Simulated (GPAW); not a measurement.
# Geometry or basis: what sets the conductance of CN in line between two Ga chains

Aim: the conductance of CN in line between two Ga chains after relaxation, and whether geometry, basis or functional moves it most.

Main program and level: GPAW 26.7.0; GPAW LCAO, PAW setups; relaxation of the junction within the symmetry of its start, lead ends held, in the first sound run; inputs show where later runs differ.

### 1. Set-up

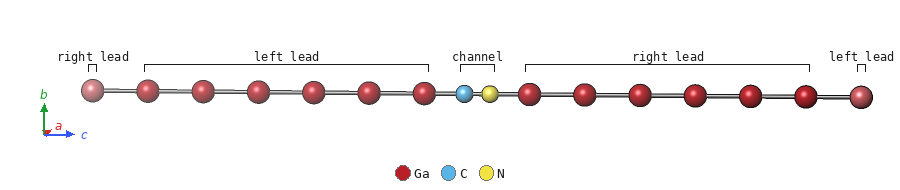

The cell as given, from the side, with the c axis across the page (gallium red, carbon blue, nitrogen yellow). Some periodic images of atoms are drawn too.

The cell holds 14 atoms: 12 Ga, 1 C and 1 N. Its edges and angles: a = 9.000 Å, b = 9.000 Å, c = 32.903 Å, α = 90.0°, β = 90.0°, γ = 90.0°. Regions: left lead, 6 atoms (6 Ga); channel, 2 atoms (1 C and 1 N); right lead, 6 atoms (6 Ga). Vacuum lies along a and b. The structure is stacked along c, and the current runs across the ab planes.

Structure file:

```cif
data_structure
_symmetry_space_group_name_H-M 'P 1'
_symmetry_Int_Tables_number 1
_cell_length_a 9.0000
_cell_length_b 9.0000
_cell_length_c 32.9027
_cell_angle_alpha 90.000
_cell_angle_beta 90.000
_cell_angle_gamma 90.000
_cell_volume 2665.12
loop_
_atom_site_label
_atom_site_type_symbol
_atom_site_fract_x
_atom_site_fract_y
_atom_site_fract_z
_atom_site_occupancy
Ga1 Ga 0.50000 0.50000 0.03875 1
Ga2 Ga 0.50000 0.50000 0.11625 1
Ga3 Ga 0.50000 0.50000 0.19375 1
Ga4 Ga 0.50000 0.50000 0.27125 1
Ga5 Ga 0.50000 0.50000 0.34876 1
Ga6 Ga 0.50000 0.50000 0.42626 1
C7 C 0.50000 0.50000 0.48243 1
N8 N 0.50000 0.50000 0.51830 1
Ga9 Ga 0.50000 0.50000 0.57374 1
Ga10 Ga 0.50000 0.50000 0.65124 1
Ga11 Ga 0.50000 0.50000 0.72875 1
Ga12 Ga 0.50000 0.50000 0.80625 1
Ga13 Ga 0.50000 0.50000 0.88375 1
Ga14 Ga 0.50000 0.50000 0.96125 1
```

### 2. Relaxing the atoms

Transmission follows bond lengths closely, so the atoms between the held lead ends are relaxed first, within whatever symmetry the start has.

File run.py:

```python
import json
from ase import Atoms
from ase.constraints import FixAtoms
from ase.optimize import BFGS
from gpaw import GPAW, FermiDirac

device = Atoms(
    ['Ga', 'Ga', 'Ga', 'Ga', 'Ga', 'Ga', 'C', 'N', 'Ga', 'Ga', 'Ga', 'Ga', 'Ga', 'Ga'],
    positions=[
        [4.50000, 4.50000, 1.27500],
        [4.50000, 4.50000, 3.82500],
        [4.50000, 4.50000, 6.37500],
        [4.50000, 4.50000, 8.92500],
        [4.50000, 4.50000, 11.47500],
        [4.50000, 4.50000, 14.02500],
        [4.50000, 4.50000, 15.87340],
        [4.50000, 4.50000, 17.05340],
        [4.50000, 4.50000, 18.87770],
        [4.50000, 4.50000, 21.42770],
        [4.50000, 4.50000, 23.97770],
        [4.50000, 4.50000, 26.52770],
        [4.50000, 4.50000, 29.07770],
        [4.50000, 4.50000, 31.62770]],
    cell=[[9.0, 0.0, 0.0], [0.0, 9.0, 0.0], [0.0, 0.0, 32.9027]],
    pbc=True)

device.set_constraint(FixAtoms([0, 1, 2, 3, 4, 9, 10, 11, 12, 13]))
device.calc = GPAW(mode='lcao', basis='dzp', xc='PBE', h=0.18,
                   kpts={'size': (1, 1, 3), 'gamma': True},
                   symmetry={'tolerance': 1e-3, 'extra_ids': [1, 1, 1, 1, 1, 0, 0, 0, 0, 1, 1, 1, 1, 1]},
                   occupations=FermiDirac(0.1), maxiter=250,
                   mixer=dict(beta=0.1, nmaxold=8, weight=100.0),
                   convergence=dict(density=0.0001), txt='relax.txt')
path = []
opt = BFGS(device, maxstep=0.15)
opt.attach(lambda: path.append((device.get_potential_energy(), device.positions.tolist(), device.get_forces().tolist())))
relaxed = bool(opt.run(fmax=0.05, steps=50))
json.dump(dict(relaxed=relaxed, path=path, positions=device.positions.tolist(), moments=device.get_magnetic_moments().tolist(),
               forces=device.get_forces(apply_constraint=False).tolist()), open('result.json', 'w'))
```

Started as:

```console
$ OMP_NUM_THREADS=1 OPENBLAS_NUM_THREADS=1 python run.py
```

What it wrote:

```text
Step          Energy          fmax
BFGS:    0      -32.231389        3.035796
BFGS:    1      -32.434011        2.227519
BFGS:    2      -32.625622        1.337307
BFGS:    3      -32.634656        0.243968
BFGS:    4      -32.636559        0.294168
BFGS:    5      -32.648575        0.549712
BFGS:    6      -32.655901        0.442876
BFGS:    7      -32.663371        0.129229
BFGS:    8      -32.663787        0.045404
```

Run time: 9 min. Hardware: 1 thread of Arm Neoverse V1, shared host; peak memory 1.5 GiB.

Relaxation path:

```tsv
step	energy less that of the first step (eV)	largest force (eV/Å)
1	0.0000	3.0358
2	-0.2020	2.2275
3	-0.3907	1.3373
4	-0.4002	0.2440
5	-0.4022	0.2942
6	-0.4150	0.5497
7	-0.4225	0.4429
8	-0.4298	0.1292
9	-0.4301	0.0454
```

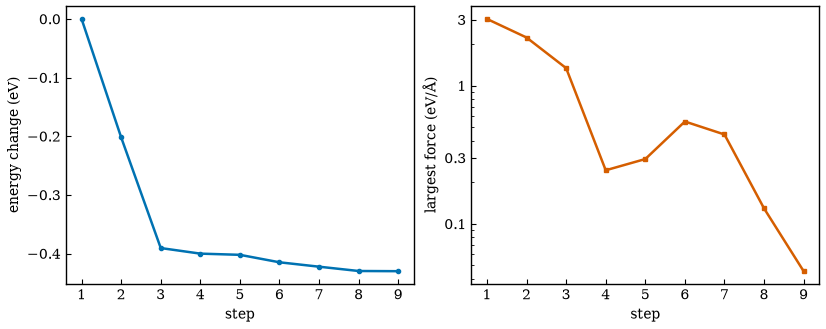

Energy and largest force along the relaxation.

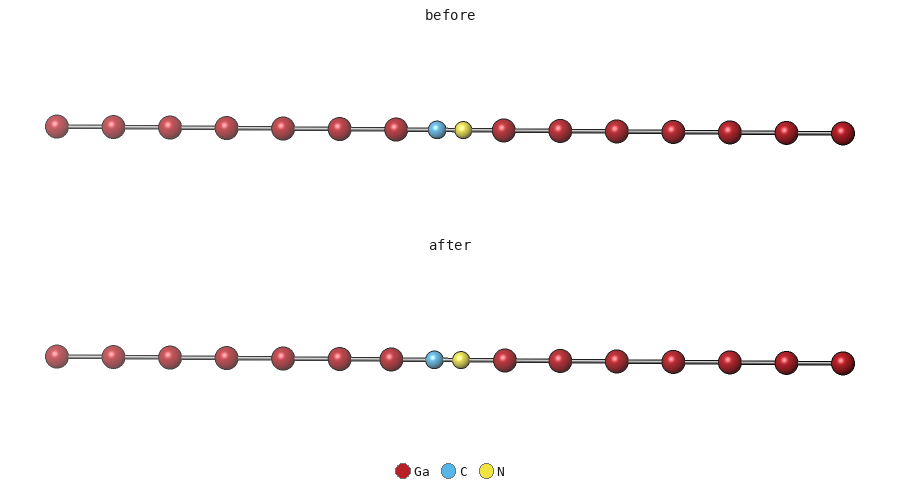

The structure before and after the relaxation, drawn at the same scale.

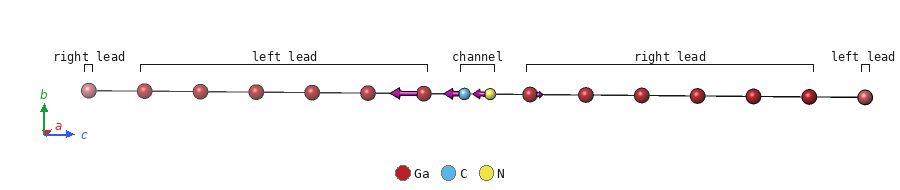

Displacements in the relaxation, exaggerated; the longest in the cell stands for 0.22 Å. Some periodic images of atoms are drawn too.

The atoms that moved most (Å):

```tsv
atom	dx	dy	dz	length
Ga6	0.000	0.000	-0.218	0.218
C7	0.000	0.000	-0.125	0.125
N8	0.000	0.000	-0.102	0.102
Ga9	0.000	0.000	0.055	0.055
```

The relaxation lowered the energy of the cell by 0.430 eV (energies extrapolated to zero smearing; the optimiser's log prints free energies). The largest force left on a free atom is 0.045 eV/Å.

### 3. Double-zeta polarised basis

The script solves lead and junction separately, takes H and S in the orbital basis, and joins semi-infinite leads through their self-energies; the dzp basis is the working standard.

This step: GPAW LCAO, PAW setups; Landauer transmission from Green's functions with principal layers (ASE), zero bias (GPAW 26.7.0).

File run.py:

```python
import json
import numpy as np
from ase import Atoms
from ase.transport.calculators import TransportCalculator
from gpaw import GPAW, FermiDirac
from gpaw.lcao.tools import get_lcao_hamiltonian
from scipy.linalg import eigh

# The junction with lead layers at both ends, along the third cell vector
device = Atoms(
    ['Ga', 'Ga', 'Ga', 'Ga', 'Ga', 'Ga', 'C', 'N', 'Ga', 'Ga', 'Ga', 'Ga', 'Ga', 'Ga'],
    positions=[
        [4.50000, 4.50000, 1.27500],
        [4.50000, 4.50000, 3.82500],
        [4.50000, 4.50000, 6.37500],
        [4.50000, 4.50000, 8.92500],
        [4.50000, 4.50000, 11.47500],
        [4.50000, 4.50000, 13.80716],
        [4.50000, 4.50000, 15.74844],
        [4.50000, 4.50000, 16.95145],
        [4.50000, 4.50000, 18.93233],
        [4.50000, 4.50000, 21.42770],
        [4.50000, 4.50000, 23.97770],
        [4.50000, 4.50000, 26.52770],
        [4.50000, 4.50000, 29.07770],
        [4.50000, 4.50000, 31.62770]],
    cell=[[9.0, 0.0, 0.0], [0.0, 9.0, 0.0], [0.0, 0.0, 32.9027]],
    pbc=True)

# One principal layer of the lead: the first 3 atoms of the device
lead = Atoms(
    ['Ga', 'Ga', 'Ga'],
    positions=[
        [4.50000, 4.50000, 1.27500],
        [4.50000, 4.50000, 3.82500],
        [4.50000, 4.50000, 6.37500]],
    cell=[[9.0, 0.0, 0.0], [0.0, 9.0, 0.0], [0.0, 0.0, 7.65]],
    pbc=True)

settings = dict(mode='lcao', basis='dzp', xc='PBE', h=0.18,
                occupations=FermiDirac(0.1), maxiter=250,
                mixer=dict(beta=0.1, nmaxold=8, weight=100.0),
                convergence=dict(density=0.0001))
energies = np.arange(-2, 2 + 1e-9, 0.025)
eta = 0.0001
n1, n2 = 1, 1
# k and -k transmit alike, so half of the mesh across the current serves
mesh = [(i, j) for i in range(n1) for j in range(n2) if (i, j) <= (-i % n1, -j % n2)]
weights = np.array([1 if (i, j) == (-i % n1, -j % n2) else 2 for i, j in mesh]) / (n1 * n2)

# [... helper functions left out ...]
fermi_lead = ground_state(lead, (1, 1, 15), 'lead.txt')
fermi_device = ground_state(device, (1, 1, 3), 'device.txt')
# [... loop over the mesh left out, but for ...]
        # Shift the lead onto the potential of the device's first layer
        shift = ((H[:, 0, 0] - H0[:, 0, 0]) / S0[0, 0]).real.mean()
# [...]
kT = 8.617333e-5 * 300
bias = [0.1, 0.2, 0.5, 1.0, 1.5, 2.0]
# [... integrals and printing left out ...]
```

What it wrote:

```text
basis functions: device 182, principal layer 39
Fermi level: lead -2.8498 eV, device -2.8547 eV; lead shifted by 0.0258 eV
largest coupling past the next layer 6.03e-05 eV, largest misfit of the first layer 0.043 eV
  E-E_F (eV)   T (one spin)  [channel counts left out]
    -2.000    5.6056e-02
    -1.975    5.6339e-02
    -1.950    5.6640e-02
    -1.925    5.6962e-02
    -1.900    5.7308e-02
    -1.875    5.7681e-02
    -1.850    5.8087e-02
    -1.825    5.8531e-02
    -1.800    5.9021e-02
    -1.775    5.9567e-02
    -1.750    6.0182e-02
    -1.725    6.0885e-02
    -1.700    6.1700e-02
    -1.675    6.2663e-02
    -1.650    6.3828e-02
    -1.625    6.5278e-02
[...]
1.825    1.9110e+00
     1.850    1.9156e+00
     1.875    1.9199e+00
     1.900    1.9240e+00
     1.925    1.9279e+00
     1.950    1.9316e+00
     1.975    1.9351e+00
     2.000    1.9384e+00
conductance at 300 K: 1.9169 G0 a cell; thermopower 1.125 uV/K
current from the zero-bias T(E) at 0.1 V: 14.829 uA
current from the zero-bias T(E) at 0.2 V: 29.509 uA
current from the zero-bias T(E) at 0.5 V: 67.36 uA
current from the zero-bias T(E) at 1.0 V: 100.74 uA
current from the zero-bias T(E) at 1.5 V: 131.3 uA
current from the zero-bias T(E) at 2.0 V: 162.12 uA
```

Wall time 2.3 min (1 thread); peak memory 1.6 GiB.

Numbers from this step:

* conductance: 1.917 G₀
* largest coupling past the next principal layer: 6.03e-5 eV
* largest misfit of the first principal layer: 0.04283 eV
* shift that aligns the lead: 0.02581 eV
* basis functions of the junction: 182
* basis functions of a principal layer: 39
* transmission at the Fermi level (one spin): 1.925

One spin. Table of transmission, zone mean by energy, zero at the Fermi level:

```tsv
energy (eV)	transmission, zone mean
-2.0000	0.0561
-1.7500	0.0602
-1.5000	0.0895
-1.2500	0.0475
-1.0000	0.0551
-0.7500	0.0591
-0.5000	0.0627
-0.2500	0.0662
-0.0500	1.93
0.0000	1.93
0.2500	1.68
0.5000	1.53
0.7500	1.51
1.0000	1.57
1.2500	1.70
1.5000	1.82
1.7500	1.90
2.0000	1.94
```

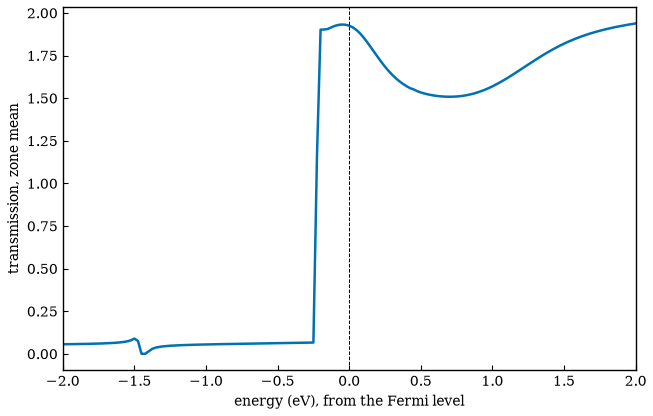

Transmission, zone mean, plotted against energy.

Not self-consistent under bias; the bias window is split evenly. Current through one cell, from the zero-bias transmission against bias:

```tsv
bias (V)	current through one cell, from the zero-bias transmission (μA)
0.100	14.8
0.200	29.5
0.500	67.4
1.000	101
1.500	131
2.000	162
```

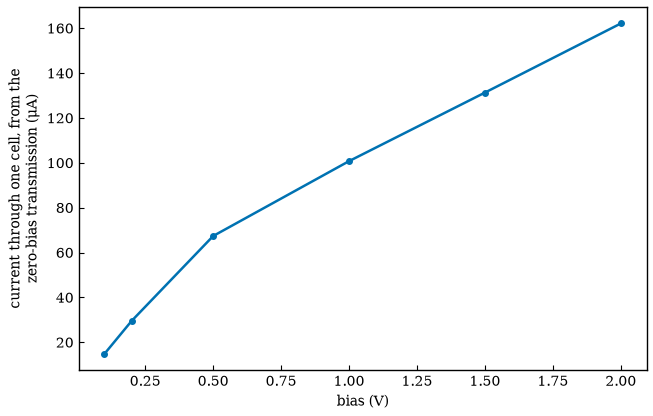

Current through one cell, from the zero-bias transmission against bias.

Transmission of the three most open eigenchannels against energy, zero at the Fermi level:

```tsv
energy (eV)	channel 1	channel 2	channel 3
-2.0000	0.0561	0	0
-1.7500	0.0602	0	0
-1.5000	0.0895	0	0
-1.2500	0.0475	0	0
-1.0000	0.0551	0	0
-0.7500	0.0591	0	0
-0.5000	0.0627	0	0
-0.2500	0.0662	4.6e-6	4.6e-6
0.0000	0.928	0.928	0.0697
0.2500	0.806	0.806	0.0731
0.5000	0.729	0.729	0.0763
0.7500	0.715	0.715	0.0792
1.0000	0.744	0.744	0.0819
1.2500	0.806	0.806	0.0845
1.5000	0.866	0.866	0.0872
1.7500	0.903	0.903	0.0900
2.0000	0.923	0.923	0.0929
```

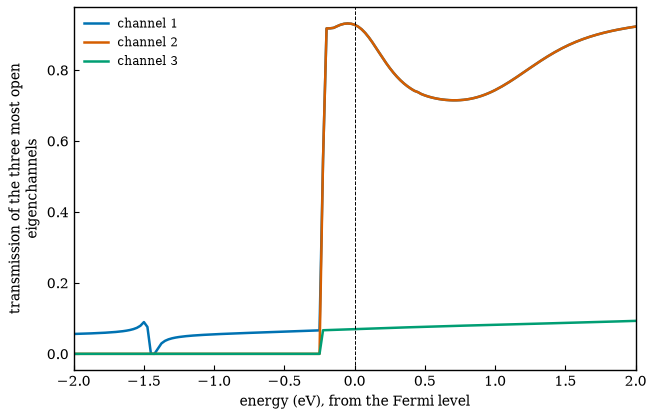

Transmission of the three most open eigenchannels against energy.

Couplings past the next layer reach 6.0e-5 eV, small enough to drop; the matrix elements of the cell's first layer differ from the bulk lead's by up to 0.043 eV. That layer keeps its own values in the calculation, and only beyond it is the lead taken as perfect. The Fermi levels of lead and junction count from different zeros of potential, one for each periodic cell; with both set to zero, the small remaining shift is what aligns them. By hand: G = 1.917 × 77.48 μS = 149 μS, a resistance of 6.73 kΩ; at 0.1 V a linear junction would pass 14.9 μA, and the integral over the bias window gives 14.8 μA.

### 4. GPAW, szp: basis = "szp(dzp)"

The second zeta is dropped, the polarisation orbitals stay.

run.py, as its differences from that of step 3:

```diff
@@ -39,3 +39,3 @@
 
-settings = dict(mode='lcao', basis='dzp', xc='PBE', h=0.18,
+settings = dict(mode='lcao', basis='szp(dzp)', xc='PBE', h=0.18,
                 occupations=FermiDirac(0.1), maxiter=250,
```

What it wrote:

```text
basis functions: device 126, principal layer 27
Fermi level: lead -3.1747 eV, device -3.1995 eV; lead shifted by 0.0334 eV
largest coupling past the next layer 5.81e-05 eV, largest misfit of the first layer 0.044 eV
  E-E_F (eV)   T (one spin)  channels
    -2.000    6.4059e-02    1.0000
    -1.975    6.5176e-02    1.0000
    -1.950    6.6414e-02    1.0000
    -1.925    6.7793e-02    1.0000
    -1.900    6.9343e-02    1.0000
    -1.875    7.1097e-02    1.0000
    -1.850    7.3099e-02    1.0000
    -1.825    7.5405e-02    1.0000
    -1.800    7.8085e-02    1.0000
    -1.775    8.1219e-02    1.0000
    -1.750    8.4882e-02    1.0000
    -1.725    8.9041e-02    1.0000
    -1.700    9.3065e-02    1.0000
    -1.675    9.1916e-02    1.0000
    -1.650    3.1101e-04    0.0000
    -1.625    3.1827e-06    0.0000
[...]
1.825    1.9754e+00    3.0000
     1.850    1.9781e+00    3.0000
     1.875    1.9805e+00    3.0000
     1.900    1.9828e+00    3.0000
     1.925    1.9848e+00    3.0000
     1.950    1.9865e+00    3.0000
     1.975    1.9881e+00    3.0000
     2.000    1.9894e+00    3.0000
conductance at 300 K: 1.9109 G0 a cell; thermopower 0.9274 uV/K
current from the zero-bias T(E) at 0.1 V: 14.779 uA
current from the zero-bias T(E) at 0.2 V: 29.371 uA
current from the zero-bias T(E) at 0.5 V: 64.765 uA
current from the zero-bias T(E) at 1.0 V: 97.552 uA
current from the zero-bias T(E) at 1.5 V: 128.82 uA
current from the zero-bias T(E) at 2.0 V: 160.83 uA
```

The job ended after 2.2 min (1 thread; peak memory 1.6 GiB).

This step gave:

```
conductance                                             : 1.911 G₀
largest coupling past the next principal layer          : 5.81e-5 eV
largest misfit of the first principal layer             : 0.04431 eV
shift that aligns the lead                              : 0.03344 eV
basis functions of the junction                         : 126
basis functions of a principal layer                    : 27
transmission at the Fermi level (one spin)              : 1.920
open channels of the lead at the Fermi level (one spin) : 3
```

One spin. The transmission, zone mean by energy, zero at the Fermi level:

```tsv
energy (eV)	transmission, zone mean
-2.0000	0.0641
-1.7500	0.0849
-1.5000	1.9e-7
-1.2500	0.0255
-1.0000	0.0402
-0.7500	0.0476
-0.5000	0.0533
-0.2500	0.0583
-0.0500	1.93
0.0000	1.92
0.2500	1.68
0.5000	1.56
0.7500	1.57
1.0000	1.66
1.2500	1.80
1.5000	1.91
1.7500	1.97
2.0000	1.99
```

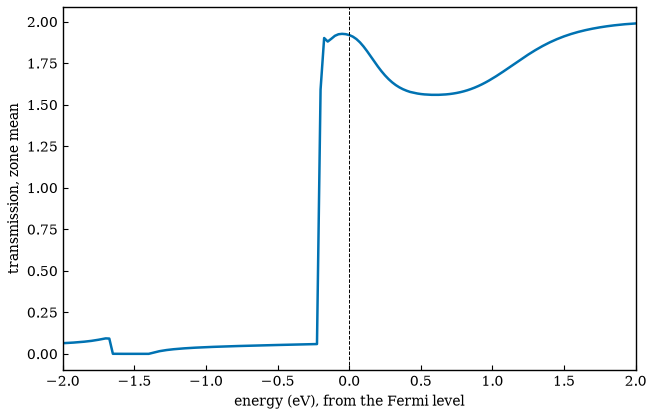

Transmission, zone mean against energy.

Crossings of the lead's bands, unfolded to its shortest repeat. Table of open channels, zone mean by energy, zero at the Fermi level:

```tsv
energy (eV)	open channels, zone mean
-2.000	1
-1.800	1
-1.600	0
-1.400	0
-1.200	1
-1.000	1
-0.800	1
-0.600	1
-0.400	1
-0.200	3
0.000	3
0.200	3
0.400	3
0.600	3
0.800	3
1.000	3
1.200	3
1.400	3
1.600	3
1.800	3
2.000	3
```

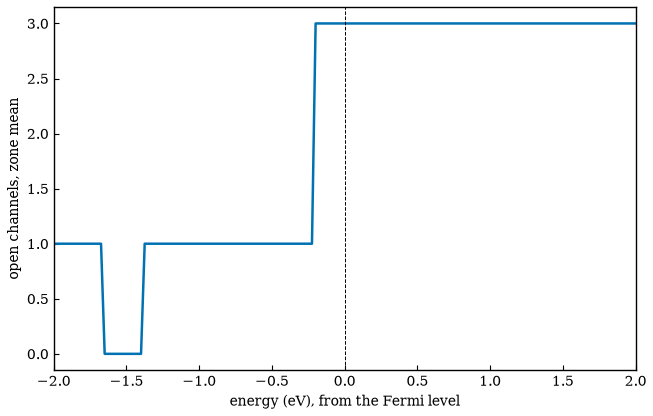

Open channels, zone mean against energy.

Not self-consistent under bias; the bias window is split evenly. Current through one cell, from the zero-bias transmission against bias:

```tsv
bias (V)	current through one cell, from the zero-bias transmission (μA)
0.100	14.8
0.200	29.4
0.500	64.8
1.000	97.6
1.500	129
2.000	161
```

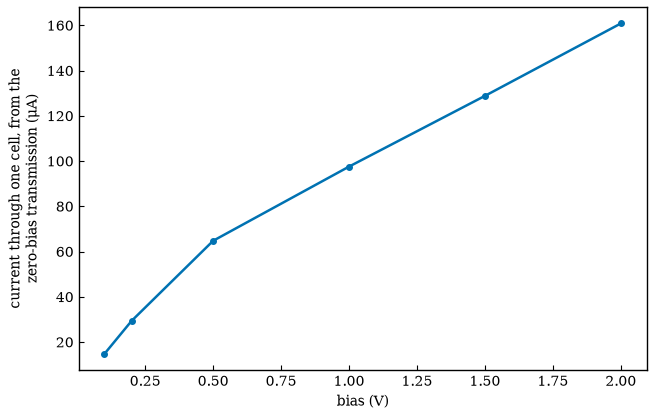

Current through one cell, from the zero-bias transmission, plotted against bias.

Transmission of the three most open eigenchannels against energy, zero at the Fermi level:

```tsv
energy (eV)	channel 1	channel 2	channel 3
-2.0000	0.0641	0	0
-1.7500	0.0849	0	0
-1.5000	1.9e-7	0	0
-1.2500	0.0255	0	0
-1.0000	0.0402	0	0
-0.7500	0.0476	0	0
-0.5000	0.0533	0	0
-0.2500	0.0583	2.0e-8	2.0e-8
0.0000	0.928	0.928	0.0630
0.2500	0.805	0.805	0.0675
0.5000	0.746	0.746	0.0718
0.7500	0.747	0.747	0.0759
1.0000	0.789	0.789	0.0800
1.2500	0.859	0.859	0.0840
1.5000	0.912	0.912	0.0881
1.7500	0.937	0.937	0.0924
2.0000	0.946	0.946	0.0968
```

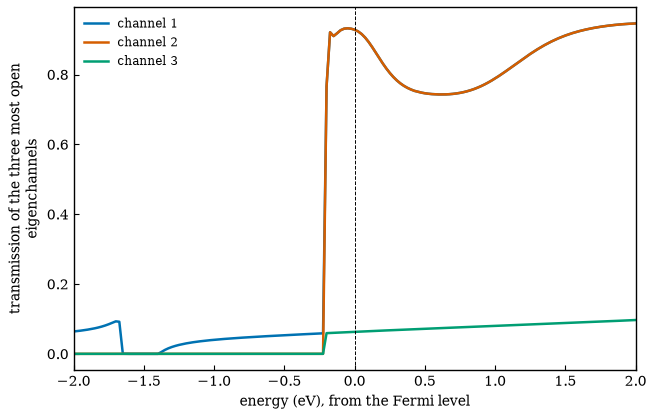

Transmission of the three most open eigenchannels, plotted against energy.

The conductance, 1.91 G₀, lies 0.3 % below that of the dzp run.

(Part 1 of 2 ends here.)

[Logs are printed without paths, hosts, clocks, repeated set-up lines and the standing remarks that a program may print on its own settings, such as how far it seeks lower states.]

[Hosts, paths, dates, database ids (printed as entryN), source tags and the programs' standing remarks are cut or masked in the printed files.]
